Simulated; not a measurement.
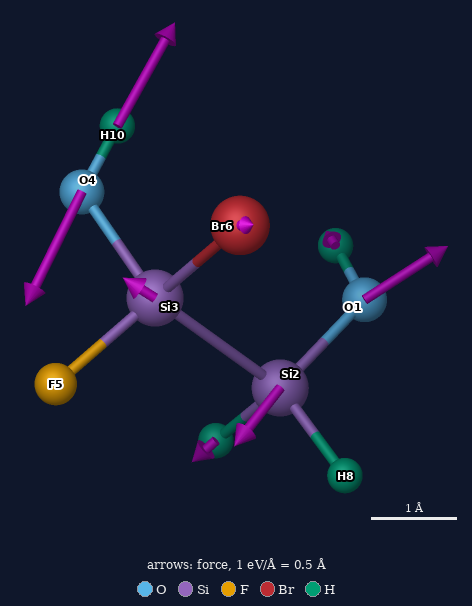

Starting geometry of Si₂H₄O₂BrF with the computed forces as purple arrows. A ball-and-stick model, seen from a free direction.

The run was meant to prepare an end point of a later path (torsion) calculation, from a guessed geometry; whether the relaxed structure still is that end point isn't judged here.

Method: RKS PBE-D4/def2-SVP.

The input:
```yaml
crystal:
  periodic: [false, false, false]
  atoms:
    - { symbol: O, position_ang: [-2.2359, -0.206, -0.2627] }
    - { symbol: Si, position_ang: [-0.8207, -0.6869, -0.8671] }
    - { symbol: Si, position_ang: [0.9638, 0.4303, 0.103] }
    - { symbol: O, position_ang: [0.993, 0.3775, 1.7742] }
    - { symbol: F, position_ang: [2.3978, -0.2409, -0.3156] }
    - { symbol: Br, position_ang: [1.0316, 2.5827, -0.4483] }
    - { symbol: H, position_ang: [-2.4557, -0.39, 0.6517] }
    - { symbol: H, position_ang: [-0.7768, -0.492, -2.3484] }
    - { symbol: H, position_ang: [-0.7326, -2.1217, -0.5304] }
    - { symbol: H, position_ang: [0.35438, 0.81667, 2.27416] }
basis:
  gaussian: { orbitals: def2-SVP }
hamiltonian:
  xc: pbe
  dispersion: d4
relax:
  f_tol: 0.015
  max_steps: 40
output:
  orbitals: {}
```

Launched with:
```bash
dft run input.yaml --threads 2 --pin off --max-ram 3072MiB --backend cpu --events-out ev --progress --plain --runs-dir out
```

Q: Is this structure relaxed? If not, where do the atoms go?

A: It isn't relaxed: the largest force vector, on O4, is 3.06 eV/Å. The final displacements have little in common with the starting forces (cosine between the two patterns −0.20). After 29 accepted moves (34 points after the start) the energy has fallen by 0.408 eV. The largest force component goes from 2 to 0.014 eV/Å. The line search rejected the trial steps at points 7, 10, 18, 23, 28 of the run, counted from 0. The forces were under the threshold at step 30 (counted from 0), but the run went on from there. The atom that moves furthest after the best rigid fit is O4 (0.82 Å). By element the largest moves are O 0.82 Å, H 0.65 Å, F 0.51 Å, Br 0.34 Å, Si 0.16 Å. Near-neighbour distances that change, for instance: O1–Si2 1.612 → 1.684 Å, O4–H10 0.922 → 0.975 Å, Si2–Si3 2.318 → 2.350 Å, Si2–H9 1.476 → 1.507 Å. Among the angles between lasting bonds that change: Si2–Si3–O4 114.6° → 99.3°, O1–Si2–Si3 112.0° → 101.7°, Si2–O1–H7 120.1° → 111.0°. Among other motions, groups turn about Si3–O4 by about 100°, O1–Si2 by about 45°, Si2–Si3 by about 35°.

The PBE-D4/def2-SVP relaxation behind this (10 atoms in its input) needed 1.8 min of wall time on 2 threads of Arm Neoverse V1, with a peak memory of 0.18 GiB. The host was shared, so the time is rough. The program was a development build.
